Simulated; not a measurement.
# Which axis? Three views of AgBr

AgBr, hexagonal, space group P6₃mc (No. 186), a = 4.474 Å and c = 7.260 Å. This is the relaxed structure, by PBE.

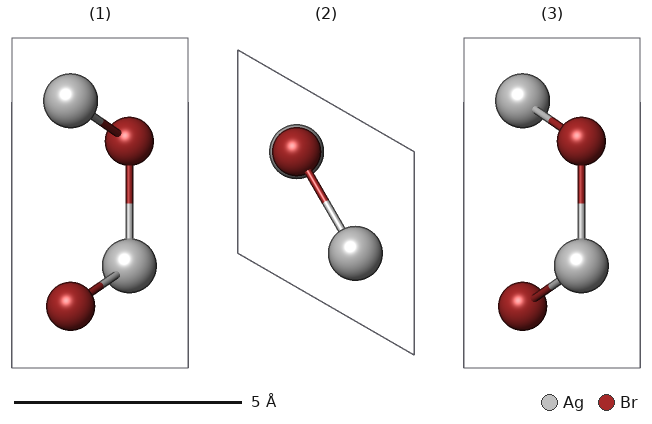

## Questions

1. Which panel looks down c?

## Answers

1. Panel (2). Down c the outline of a hexagonal cell is a rhombus with angles of 60° and 120°, 4.47 Å on a side. The other two show rectangles of 3.87 by 7.26 Å, since a and b make an angle of 120° and so one of them is seen foreshortened.

Atoms that lie behind one another merge in such a view: the 4 balls drawn show at 4 places down a, 4 places down b and 2 places down c.

This arrangement was built for the calculation; it isn't taken from a measured crystal.

Measured cost: 46 s on 4 threads of Arm Neoverse V2, shared host (cell relaxation, PBE, AgBr, 4 atoms, k-mesh 9×9×6, cutoff 420 eV).
